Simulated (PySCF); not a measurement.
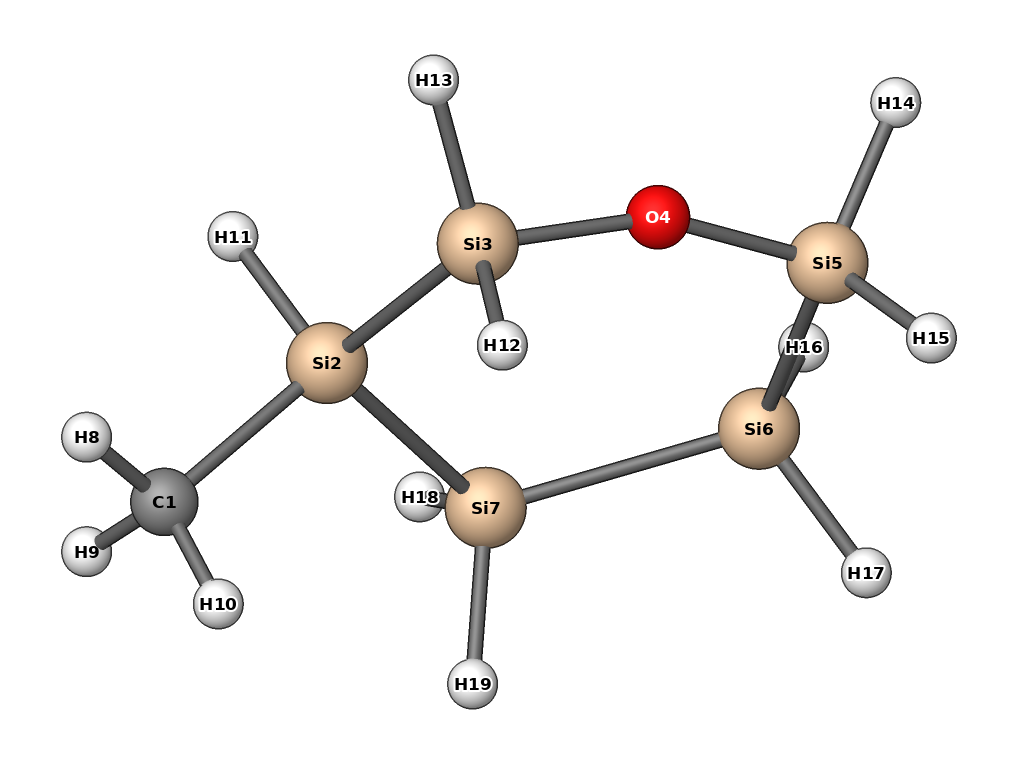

The questions are on isotropic NMR shieldings of the H atoms. The geometry was computed by an optimisation with GFN2-xTB. No frequency run is at hand to confirm it as a minimum. Method: GIAO PBE0/pcSseg-1 NMR shielding, non-relativistic, gas phase (PySCF 2.14.0).

List the isotropic NMR shieldings of the H atoms.

```json
{"atom": "H8", "σ (ppm)": "31.64"}
{"atom": "H9", "σ (ppm)": "31.44"}
{"atom": "H10", "σ (ppm)": "31.67"}
{"atom": "H11", "σ (ppm)": "27.66"}
{"atom": "H12", "σ (ppm)": "26.06"}
{"atom": "H13", "σ (ppm)": "25.97"}
{"atom": "H14", "σ (ppm)": "26.05"}
{"atom": "H15", "σ (ppm)": "26.01"}
{"atom": "H16", "σ (ppm)": "28.42"}
{"atom": "H17", "σ (ppm)": "28.46"}
{"atom": "H18", "σ (ppm)": "27.87"}
{"atom": "H19", "σ (ppm)": "28.06"}
```

The geometry is semi-empirical. Around Si such bond lengths and angles can be off by a tenth of an ångström or more and by several degrees, and values that hang on the shape move with them.

Timing: the PBE0/pcSseg-1 NMR shielding run behind this (19 atoms in its input) took 45 s of wall time on one thread of Arm Neoverse V1, with a peak memory of 0.9 GiB. The host was shared with other jobs.
